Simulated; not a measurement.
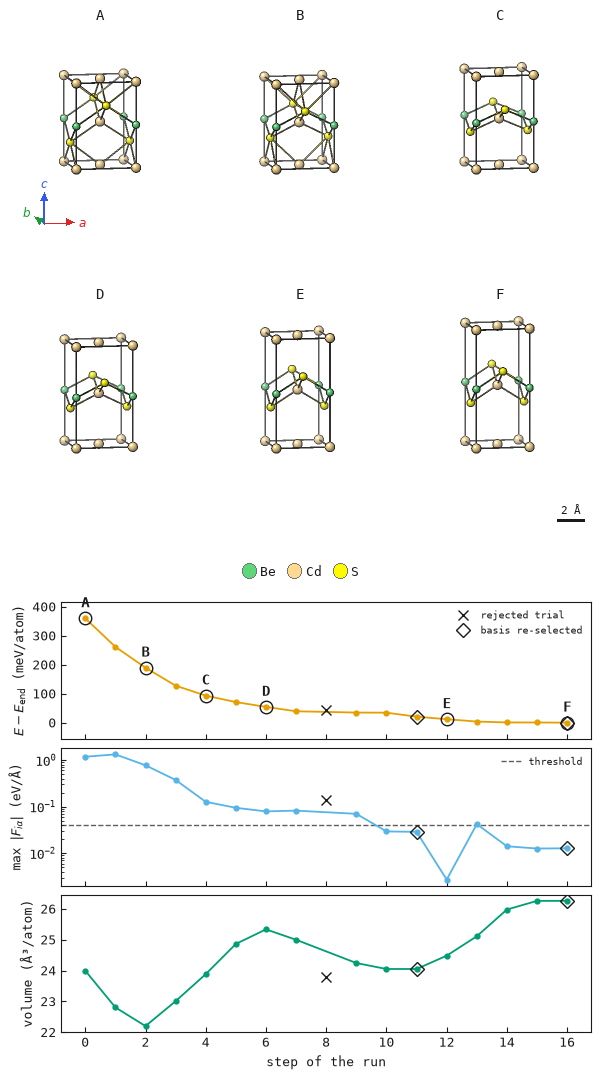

Frames of a relaxation of solid BeCd3S2 (a generated structure, set up in P-4m2) (coarse preliminary run), marked on the history of the run. A ball-and-stick model of the cell of the calculation, seen slightly off an axis.

Method: DFT PBE, scalar-relativistic, plane waves, PAW. Set-up: plane-wave cutoff 420 eV; k-point mesh 4 × 4 × 4; occupations gaussian; smearing width 0.1 eV; no spin polarisation; cell and atoms relaxed; force threshold 0.04 eV/Å; at most 70 steps.

### Describe the path.

The energy falls by 360 meV per atom in 13 accepted moves (16 points after the start). The largest force component goes from 1.2 to 0.013 eV/Å. The pressure goes from −2.58 to 0.03 GPa. The line search rejected the trial step at point 8 of the run, counted from 0. The SCF was repeated twice at an unchanged geometry on a basis and grid sized afresh for the cell, which shifted the energy by 13.7 meV per atom at most. The largest moves relative to the cell, 0.79 Å, are those of S atoms. Be and Cd stay in place. The volume changes by +9.4 %, with a = b 4.658 → 4.156 Å (−10.8 %), c 6.634 → 9.122 Å (+37.5 %). Some distances before and after: Cd–S 2.930 → 3.844 Å, Cd–S 2.792 → 2.465 Å, Be–S 2.792 → 2.465 Å. Near contacts open, among them: Cd–S (2.93 → 3.84 Å). The space group stays P-4m2 (No. 115). The run took 3.3 min on 1 thread of Arm Neoverse V1 (shared host), peak memory 0.4 GiB. Energy changes below include the shifts from bases selected anew. From step 0 to 2: S atoms move most (0.39 Å), volume −7.5 %, energy −170 meV per atom. From step 2 to 4: S atoms move most (0.28 Å), volume +7.6 %, energy −96.4 meV per atom. From step 4 to 6: S atoms move most (0.04 Å), volume +6.1 %, energy −38.9 meV per atom. From step 6 to 12: S atoms move most (0.13 Å), volume −3.4 %, energy −42.5 meV per atom. From step 12 to 16: S atoms move most (0.08 Å), volume +7.3 %, energy −11.9 meV per atom.

```
step  E − E(0), meV/atom  largest force component, eV/Å  pressure, GPa  volume, Å³/atom                      note
   0                0.00                         1.1845          -2.58           23.995                          
   1              -98.26                         1.3298          -0.56           22.805                          
   2             -170.06                         0.7753           1.82           22.199                          
   3             -232.16                         0.3750           1.67           23.006                          
   4             -266.42                         0.1272           1.74           23.883                          
   5             -288.67                         0.0946           0.47           24.862                          
   6             -305.33                         0.0791          -0.26           25.334                          
   7             -320.37                         0.0821          -0.69           24.997                          
   8             -316.48                         0.1396          -0.50           23.776                  rejected
   9             -324.89                         0.0702          -0.02           24.243                          
  10             -325.31                         0.0294          -0.07           24.049                          
  11             -339.05                         0.0287           0.87           24.049  same geometry, new basis
  12             -347.81                         0.0027           0.64           24.481                          
  13             -355.84                         0.0421           0.33           25.110                          
  14             -358.89                         0.0141           0.14           25.977                          
  15             -359.07                         0.0126          -0.01           26.258                          
  16             -359.75                         0.0127           0.03           26.258  same geometry, new basis
```
